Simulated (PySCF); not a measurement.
# C6H13ClOSi: what the fields show

The calculation's input:

```
{"job": {"kind": "nmr", "xc": "PBE0", "basis": "pcSseg-1"}, "charge": 0, "multiplicity": 1}
C     -2.591218     0.409439    -0.190481
C     -1.096636     0.123028    -0.343358
C     -0.758581    -1.182795     0.380838
C      0.666465    -1.709711     0.177750
O      1.623944    -1.086406     1.009429
C      2.471397    -0.151838     0.366628
Si     1.533383     1.360307    -0.358493
Cl     1.617559     1.270645    -2.385408
C     -0.284724     1.309773     0.195206
H     -2.865955     1.314100    -0.728803
H     -2.845367     0.542346     0.859440
H     -3.182716    -0.413985    -0.585319
H     -0.882753    -0.003284    -1.411051
H     -1.445792    -1.956356     0.030501
H     -0.918584    -1.054723     1.453627
H      0.682711    -2.770965     0.455365
H      0.957326    -1.628201    -0.876510
H      3.069192    -0.664053    -0.401929
H      3.163261     0.168539     1.147370
H      2.183560     2.606349     0.051338
H     -0.768608     2.233131    -0.132056
H     -0.338274     1.304047     1.285070
```

Command:

```sh
OMP_NUM_THREADS=1 python probes_run.py task.json out
```

Geometry: GFN2-xTB.

Method: PySCF 2.14.0, PBE0/pcSseg-1, SCF density, gas phase, non-relativistic.

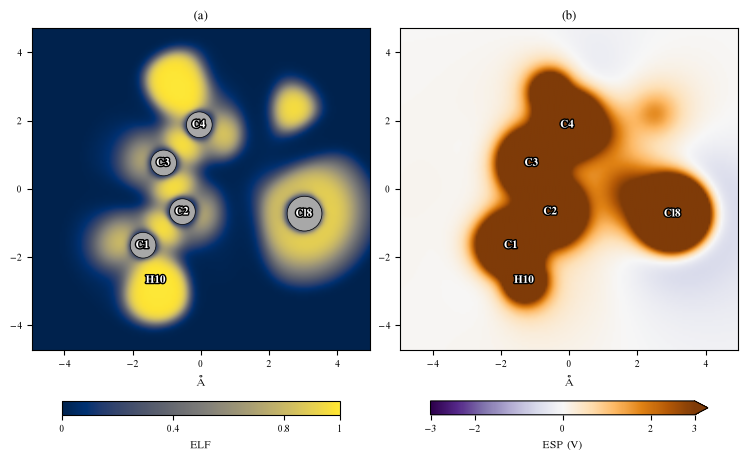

Figure 1. (a) electron localisation function; (b) electrostatic potential on the plane of atoms C2, C3 and C4. Grey discs cover the atomic cores in the ELF map.

Interpret the plot.

Atoms in the plane: C, Cl and H.
C–C (1.53 Å): the ELF peaks at about 0.95 between the atoms: localised, covalent bonding.
C–H (1.09 Å): the ELF climbs to about 1 towards the hydrogen, as it does in any bond to H (a covalent bond by its length).
The ELF also peaks beside Cl8, away from the bonds: lone-pair regions.
In this plane, outside the dense part of the molecule, the potential is most negative (−0.6 V) near Cl8.

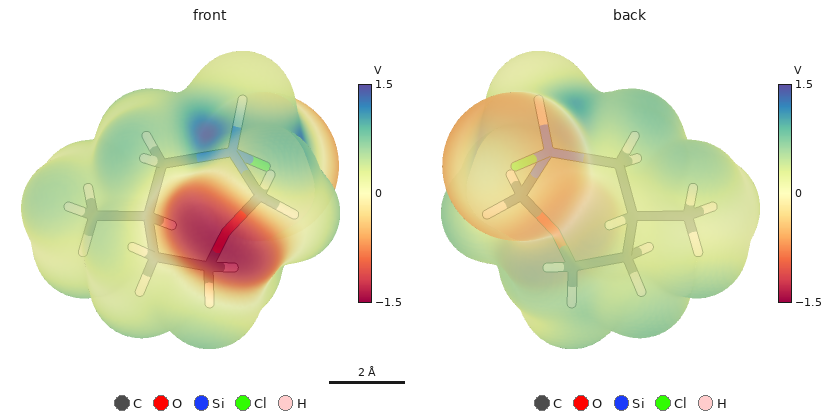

Figure 2. The electrostatic potential painted on the density surface at 0.002 e/bohr³, seen from the front and from behind; the colour scale runs from red (negative) to blue (positive).

Describe the electrostatic potential map.

The most negative region (about −1.5 V, or −35 kcal/mol for a unit charge) lies over O5, the most positive (about +1.2 V, or +28 kcal/mol for a unit charge) over Si7. O5 is a likely acceptor of a hydrogen bond.

What dipole moment does the calculation give?

Its dipole moment is 1.00 D.

Run time: the PBE0/pcSseg-1 NMR shielding run behind this (22 atoms in its input) needed 2 min of wall time on one thread of Arm Neoverse N1, with a peak memory of 1.1 GiB. The host was shared, so the time is rough.
